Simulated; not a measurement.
# SiB5P5C (zincblende [110] superlattice): band gap by G0W0 on PBEsol, part 3 of 3

Aim: the quasiparticle gap of SiB5P5C (zincblende [110] superlattice), starting from PBEsol.

PBEsol, then G0W0 on it, plane waves, PAW. Known limits of the many-body steps: finite bands, screening cutoff and k mesh; no spin-orbit coupling in G0W0.

So far. Step 3 (The PBEsol band structure): Over mesh and path the gap is 0.944 eV, from k = Γ to k = (-0.500, 0.000, 0.500). The least direct gap found is 1.123 eV, at k = Γ. The program's warnings for this run: structure snapped to symmetry.

**4. One-shot GW**

G0W0 replaces the xc potential by a self-energy built once from the orbitals of the start. Levels are corrected in the window of bands that the input names, at points of the mesh.

This step: G0W0 on PBEsol, plane waves, PAW; PAW set soft_1.

input.yaml

```yaml
crystal:
  lattice:
    - [3.1829956734, 0.0, 0.0]
    - [0.0, 4.5217385186, -1.02242e-05]
    - [0.0, -2.22828e-05, 9.5621316192]
  atoms:
    - { symbol: B, position: [0.0, -0.0155789712, 0.0676778026] }
    - { symbol: P, position: [0.5, 0.2368995253, 0.0886098141] }
    - { symbol: B, position: [0.5, 0.4890321854, 0.2521280509] }
    - { symbol: P, position: [0.0, 0.7405999875, 0.2459389857] }
    - { symbol: B, position: [0.0, -0.0092436591, 0.4166663968] }
    - { symbol: P, position: [0.5, 0.2410956395, 0.4166664879] }
    - { symbol: B, position: [0.5, 0.4890334896, 0.5812052292] }
    - { symbol: P, position: [0.0, 0.7406020135, 0.5873934486] }
    - { symbol: B, position: [0.0, -0.0155776985, 0.7656556285] }
    - { symbol: P, position: [0.5, 0.2369020601, 0.7447235272] }
    - { symbol: Si, position: [0.5, 0.5693225842, 0.9166674528] }
    - { symbol: C, position: [0.0, 0.7969128437, 0.9166671756] }
kpoints:
  mp_grid: { grid: [4, 4, 2] }
hamiltonian:
  xc: pbesol
  pseudopotentials: { kind: paw, paw: { folder: soft_1 }, xc_functional: pbe }
scf:
  occupations: { method: fixed }
gw:
  n_empty_bands: 360
  ecut_chi: 110.0
  qp_bands: [v4, c4]
  qp_kpoints: band_edges
  screening: { model: contour_deformation }
```

Run with:

```bash
$ dft run input.yaml --threads 4 --pin off --max-ram 17510MiB --backend cpu --events-out ev --progress --plain --runs-dir out
```

Numbers of over 12 decimals in the logs are rounded to 6 here.

The log of the run:

```text
[...]
Crystal: 12 atoms, lattice volume = 137.625 Å³
Basis set: ecut = 420 eV, 2711 PW (Γ)
Bands: 36, of which v1, the nominal top of the filled ones, is band 24 counted from 1 (23 counted from 0)
Symmetry: 4 space group operations
[...]
k-points: 18 of 32 (time reversal used)
[...]
SCF iter   1: F=—  HF=-5339.892591 eV  |F-HF|=—  |Δ(HF+E_count)|=         —  Δρ=9.10e-2  dr2=1.35e1  ethr=3.10e-3  ⟨swp⟩=5.8  Hψ=2818  notcnv=0  defer=164
[...]
SCF iter   8: F=-5335.471575 eV  HF=-5335.471575 eV  |F-HF|=7.11e-9  |Δ(HF+E_count)|=   2.10e-7  Δρ=5.47e-6  dr2=4.86e-8  ethr=2.08e-10  ⟨swp⟩=15.1  Hψ=4010  notcnv=0
SCF 1 converged in 8 iterations: F = -5335.471575 eV  dr2 = 4.86e-8
[...]
G₀W₀ screening: q 1/18
[... further progress lines ...]
SCF converged after 8 iterations
Free energy (F): -5335.471575 eV
[...]
Internal energy: -5335.471575 eV  (E = F + TS)
E sigma→0 (E₀):  -5335.471575 eV
Fermi energy:    9.502528 eV
[...]
--- Band table (eV; the first three rows and the last of 18) ---
  k-point 0: bands = [... 20 lower, 8.6781, 9.3373, 9.4808, 9.5025, 10.6199, 10.8224, 11.9102, 12.0711, ... 8 higher]
  k-point 1: bands = [... 20 lower, 8.3014, 8.4473, 9.2783, 9.3105, 10.9921, 11.1317, 12.8411, 12.8721, ... 8 higher]
  k-point 2: bands = [... 20 lower, 8.2815, 8.3117, 8.4377, 8.5238, 10.6109, 11.7081, 12.2302, 12.3380, ... 8 higher]
  k-point 17: bands = [... 20 lower, 6.9289, 6.9592, 7.1752, 7.3299, 12.8450, 13.2510, 13.4387, 13.6436, ... 8 higher]
--- G₀W₀: contour deformation, 7 samples at zero and on the imaginary axis and 1 off it, 32 q-points, 360 empty bands' worth ---
  eigenvalues of the whole cell's RPA ε∞ on this k-mesh (on a slab, of 1 + 4πα/V) = 9.3361, 9.8038, 11.1498; static W/v taken at q = 0 is 0.096965
  gw.qp_kpoints: band_edges: 10 of 18 stored k-points solved, in 1 pass; an edge of the gap read off the rows below is read off those points alone
    valence top: of the k-points left out ik 8 came nearest to being solved in a further pass, in band 24 (counted from 1, as in the quasiparticle table): it holds the edge there only if its correction is more favourable than any solved in that band by at least 1.115 eV; those differ by 0.166 eV
    conduction bottom: of the k-points left out ik 14 came nearest to being solved in a further pass, in band 25 (counted from 1, as in the quasiparticle table): it holds the edge there only if its correction is more favourable than any solved in that band by at least 0.778 eV; those differ by 0.075 eV
    ik  band        ε_KS         Σx   Σc(E_QP)       V_xc       Z   E_QP_lin       E_QP  E_QP is
     0    21      8.6781   -16.8124     1.6580   -14.7354  0.7831     8.2576     8.2591  root
     0    22      9.3373   -16.6415     1.2939   -14.9780  0.7885     8.9669     8.9678  root
     0    23      9.4808   -16.6433     1.2411   -15.0560  0.7886     9.1339     9.1346  root
     0    24      9.5025   -16.8461     1.4033   -15.0682  0.7875     9.1270     9.1279  root
     0    25     10.6199    -7.1834    -4.2204   -11.7507  0.8044    10.9678    10.9669  root
     0    26     10.8224    -7.2866    -4.2810   -11.8978  0.8001    11.1534    11.1525  root
     0    27     11.9102    -7.2180    -4.5542   -12.1698  0.7962    12.3092    12.3078  root
     0    28     12.0711    -7.2264    -4.5944   -12.2361  0.7974    12.4879    12.4863  root
     1    21      8.3014   -16.4813     1.4730   -14.6314  0.7833     7.9234     7.9245  root
     1    22      8.4473   -16.2166     1.3885   -14.4219  0.7854     8.0399     8.0411  root
     1    23      9.2783   -17.1980     1.5490   -15.2666  0.7854     8.8949     8.8959  root
     1    24      9.3105   -16.6536     1.4224   -14.8480  0.7869     8.9263     8.9273  root
     1    25     10.9921    -7.2263    -4.3899   -11.9789  0.8008    11.3558    11.3548  root
     1    26     11.1317    -7.1446    -4.3973   -11.9002  0.8002    11.4909    11.4898  root
     1    27     12.8411    -7.6611    -4.6590   -12.7608  0.7887    13.2837    13.2819  root
     1    28     12.8721    -7.1585    -4.7768   -12.3539  0.7883    13.2925    13.2907  root
     2    21      8.2815   -17.3011     1.6954   -15.1813  0.7807     7.8557     7.8571  root
     2    22      8.3117   -16.8699     1.7860   -14.6471  0.7810     7.8733     7.8748  root
     2    23      8.4377   -16.4474     1.4738   -14.5525  0.7852     8.0153     8.0166  root
     2    24      8.5238   -16.9640     1.7126   -14.8380  0.7828     8.1089     8.1104  root
     2    25     10.6109    -7.6488    -4.1595   -12.1564  0.8007    10.9599    10.9590  root
     2    26     11.7081    -6.9961    -4.5176   -11.8979  0.7974    12.0936    12.0923  root
     2    27     12.2302    -7.5097    -4.5148   -12.4586  0.7950    12.6659    12.6642  root
     2    28     12.3380    -7.1744    -4.6687   -12.2642  0.7940    12.7607    12.7590  root
     3    21      8.3649   -16.5914     1.6801   -14.4970  0.7826     7.9492     7.9506  root
     3    22      8.5668   -17.0523     1.7242   -14.9100  0.7822     8.1474     8.1487  root
     3    23      8.6441   -16.6219     1.4541   -14.7762  0.7855     8.2515     8.2526  root
     3    24      8.7713   -16.7909     1.4808   -14.9365  0.7848     8.3968     8.3978  root
     3    25     11.3326    -7.3696    -4.4481   -12.2037  0.7979    11.7199    11.7186  root
     3    26     11.4711    -7.3203    -4.4414   -12.1434  0.7977    11.8541    11.8528  root
     3    27     12.7900    -7.9830    -4.7010   -13.1498  0.7863    13.2580    13.2558  root
     3    28     12.9695    -7.8737    -4.6880   -13.0327  0.7867    13.4426    13.4405  root
     4    21      7.5082   -17.0197     1.9543   -14.6292  0.7769     7.0702     7.0720  root
     4    22      7.5460   -16.9349     2.0574   -14.3994  0.7757     7.0659     7.0679  root
     4    23      7.7408   -16.7235     1.7177   -14.5183  0.7801     7.2514     7.2534  root
     4    24      7.9618   -17.3099     2.0048   -14.8424  0.7783     7.4971     7.4990  root
     4    25     11.0343    -7.8572    -4.1992   -12.4383  0.7971    11.4173    11.4162  root
     4    26     11.4662    -7.9258    -4.3329   -12.6587  0.7960    11.8676    11.8663  root
     4    27     12.7268    -8.4915    -4.6947   -13.6659  0.7869    13.2088    13.2065  root
     4    28     13.2846    -7.7955    -4.8850   -13.1632  0.7854    13.7697    13.7672  root
[...]
13    25     10.4412    -7.4824    -4.1084   -11.9319  0.8059    10.7832    10.7824  root
    13    26     10.5444    -7.6487    -4.1052   -12.0834  0.8017    10.8747    10.8739  root
    13    27     10.6938    -7.1021    -4.1272   -11.5646  0.8061    11.0300    11.0292  root
    13    28     10.8217    -7.2336    -4.1759   -11.7224  0.8014    11.1352    11.1345  root
    16    21      7.2618   -17.1619     2.1281   -14.5926  0.7758     6.8188     6.8206  root
    16    22      7.5904   -17.2428     1.9409   -14.8434  0.7790     7.1300     7.1319  root
    16    23      7.8997   -17.0612     1.8954   -14.7341  0.7792     7.4664     7.4680  root
    16    24      8.0633   -17.0109     1.7891   -14.7486  0.7813     7.5881     7.5900  root
    16    25     12.4733    -8.6136    -4.5691   -13.5976  0.7873    12.8899    12.8883  root
    16    26     13.3169    -8.6649    -4.7575   -13.8987  0.7875    13.7955    13.7931  root
    16    27     13.4476    -7.1489    -4.8720   -12.4592  0.7848    13.8882    13.8859  root
    16    28     13.7382    -7.0077    -4.9209   -12.4248  0.7852    14.2371    14.2343  root
```

Wall time 5.3 min (4 threads of Arm Neoverse V1, shared host); peak memory 2.3 GiB.

This step gave:

* bands summed: 384
* RPA ε∞ on this mesh (eigenvalues): 9.336, 9.804, 11.15
* plane waves in the screening matrix: 367
* q-points in the mesh: 32
* G0W0 gap over the corrected points: 1.648 eV
* k of the valence top: 0, 0, 0
* k of the conduction bottom: -0.5, 0, -0.5
* starting gap on the mesh: 0.9387 eV
* Z at the valence top: 0.7886
* Z at the conduction bottom: 0.8059
* least direct G0W0 gap over the corrected points: 1.832 eV

Over 10 of 18 irreducible mesh points the G0W0 gap is 1.648 eV, from k = Γ to k = (-0.500, 0.000, -0.500). The PBEsol gap of this run on the mesh is 0.939 eV. Other states bound it: the two that bound the G0W0 gap lie 0.960 eV apart in PBEsol, so state for state the correction is 1.648 − 0.960 = +0.688 eV, while gap against gap it is 1.648 − 0.939 = +0.709 eV. The start of this run differs from the step before in mesh (8×6×4 and 4×4×2). The program's warnings for this run: structure snapped to symmetry.

Labels follow the order of the start: v1 is the top filled band, c1 the lowest empty one; levels that stay degenerate share a row, the window can cut a multiplet, doubted levels are not marked in this list, bands outside the window were not corrected, and the list may be a part of the corrected levels. The levels before and after the correction (eV, zero at the valence-band top of each column):

|  | conduction bottom | valence top |
| --- | --- | --- |
| Kohn-Sham | 0.94 | 0.00 |
| G0W0 | 1.65 | 0.00 |

|  | level | occupation | energy (eV) |
| --- | --- | --- | --- |
| Kohn-Sham | Γ v3 | 2 | -0.165 |
| Kohn-Sham | Γ v2 | 2 | -0.022 |
| Kohn-Sham | Γ v1 | 2 | 0.000 |
| Kohn-Sham | Γ c1 | 0 | 1.117 |
| Kohn-Sham | Γ c2 | 0 | 1.320 |
| Kohn-Sham | Γ c3 | 0 | 2.408 |
| Kohn-Sham | (-0.5 0 -0.5) v3 | 2 | -3.305 |
| Kohn-Sham | (-0.5 0 -0.5) v2 | 2 | -3.160 |
| Kohn-Sham | (-0.5 0 -0.5) v1 | 2 | -3.037 |
| Kohn-Sham | (-0.5 0 -0.5) c1 | 0 | 0.939 |
| Kohn-Sham | (-0.5 0 -0.5) c2 | 0 | 1.042 |
| Kohn-Sham | (-0.5 0 -0.5) c3 | 0 | 1.191 |
| G0W0 | Γ v3 | 2 | -0.167 |
| G0W0 | Γ v2 | 2 | 0.000 |
| G0W0 | Γ v1 | 2 | -0.007 |
| G0W0 | Γ c1 | 0 | 1.832 |
| G0W0 | Γ c2 | 0 | 2.018 |
| G0W0 | Γ c3 | 0 | 3.173 |
| G0W0 | (-0.5 0 -0.5) v3 | 2 | -3.449 |
| G0W0 | (-0.5 0 -0.5) v2 | 2 | -3.278 |
| G0W0 | (-0.5 0 -0.5) v1 | 2 | -3.208 |
| G0W0 | (-0.5 0 -0.5) c1 | 0 | 1.648 |
| G0W0 | (-0.5 0 -0.5) c2 | 0 | 1.739 |
| G0W0 | (-0.5 0 -0.5) c3 | 0 | 1.895 |

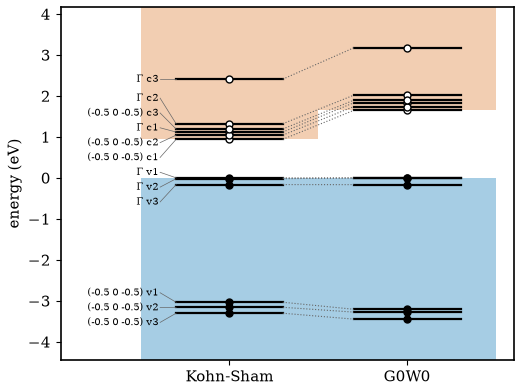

Levels before and after the correction. Shaded: valence and conduction bands. Filled marks are occupied levels, open marks empty ones.

The parts of the quasiparticle energy for the two states that bound the G0W0 gap, in eV on the run's own scale (QP = start + Σx + Σc − Vxc, with Σc at the quasiparticle energy):

| edge | k | band | start | Σx | Σc | Vxc | Z | QP |
| --- | --- | --- | --- | --- | --- | --- | --- | --- |
| valence top | Γ | 23 | 9.481 | −16.643 | 1.241 | −15.056 | 0.789 | 9.135 |
| conduction bottom | (-0.500, 0.000, -0.500) | 25 | 10.441 | −7.482 | −4.108 | −11.932 | 0.806 | 10.782 |

**5. The runs together**

Each gap is the least one over the points named; times are wall times on shared hosts, not benchmarks. A G0W0 time includes the run's own self-consistent start. Rows marked * are further runs, not shown as steps, whose inputs differ from the G0W0 step on the same start in the columns given; solver thresholds can differ too. Symmetry makes (-0.500, 0.000, 0.500) and (-0.500, 0.000, -0.500) one point.

| level | mesh | files, cutoff | bands summed, screening | points | gap (eV) | valence top | conduction bottom | least direct gap (eV) | time |
| --- | --- | --- | --- | --- | --- | --- | --- | --- | --- |
| PBEsol | 8×6×4 | soft_1 PAW, 420 eV | - | mesh and path | 0.944 | Γ | (-0.500, 0.000, 0.500) | 1.123 | 17 s |
| G0W0@PBEsol* | 4×4×2 | soft_1 PAW, 420 eV | 115, 44 eV | 10 of 18 irreducible mesh points | 1.369 | Γ | (-0.500, 0.000, -0.500) | 1.547 | 40 s |
| G0W0@PBEsol | 4×4×2 | soft_1 PAW, 420 eV | 384, 110 eV | 10 of 18 irreducible mesh points | 1.648 | Γ | (-0.500, 0.000, -0.500) | 1.832 | 5.3 min |

**6. Outcome**

* PBEsol gap over mesh and path: 0.944 eV, from k = Γ to k = (-0.500, 0.000, 0.500)
* G0W0@PBEsol gap over 10 of 18 irreducible mesh points: 1.648 eV, from k = Γ to k = (-0.500, 0.000, -0.500)
* GW settings: 4×4×2 mesh, 360 empty bands, screening to 110 eV, PAW set soft_1 files
* known limits: finite bands, screening cutoff and k mesh; no spin-orbit coupling in G0W0

In words: Over 10 of 18 irreducible mesh points the G0W0 gap is 1.648 eV, from k = Γ to k = (-0.500, 0.000, -0.500). The PBEsol gap of this run on the mesh is 0.939 eV. Other states bound it: the two that bound the G0W0 gap lie 0.960 eV apart in PBEsol, so state for state the correction is 1.648 − 0.960 = +0.688 eV, while gap against gap it is 1.648 − 0.939 = +0.709 eV. The valence state moves by 9.135 − 9.481 = −0.346 eV and the conduction state by 10.782 − 10.441 = +0.341 eV, on the run's own scale; with 115 bands the edge states move by +0.396 and +0.804 eV, so the split between the edges depends on the bands and cutoff. Both edges that PBEsol shows over mesh and path lie at k points where levels were corrected. Levels at other points were not corrected, so a lower G0W0 gap elsewhere in the zone is not ruled out. From 115 bands and 44 eV to 384 bands and 110 eV the gap moves by 1.648 − 1.369 = +0.279 eV; bands and screening cutoff rise together, so their parts are not told apart. Two runs can't test a law of convergence, so the limit is not known. For the G0W0 step: the program's warnings for this run: structure snapped to symmetry. For the further run with 115 bands on the 4×4×2 mesh, the program warns: structure snapped to symmetry. The G0W0 runs are scalar-relativistic. No pair of G0W0 runs that differ in the mesh alone is shown (4×4×2 is a supercell whose nearest images lie 13 Å apart), so the error from the mesh is not known here. G0W0 is shown with one set of atomic data (soft_1 PAW), so the error from the files is not known here.

[Paths, hosts, dates, memory and timing lines, banners, echoed tables and standing remarks are left out of the program output.]

[Logs are printed without paths, hosts, clocks, repeated set-up lines and the standing remarks that a program may print on its own settings, such as how far it seeks lower states.]

[Runs of the session that timed out or met a known fault of the program may be left out.]

[Cells called generated may have been cut or substituted from an entry of the Crystallography Open Database or the Materials Project.]

[Hosts, paths, dates, database ids (printed as entryN), source tags and the programs' standing remarks are cut or masked in the printed files.]

[Where an RPA ε∞ is given, it is that of the G0W0 mesh and is not shown converged in it. Names of k-points follow the symmetry that the program found, which can be lower than the space group named. Band edges on a path are those of the sampled points; other points can move an edge, and change direct to indirect where valleys lie close.]

[Hybrid gaps are those of their k-mesh and are not shown converged in it.]
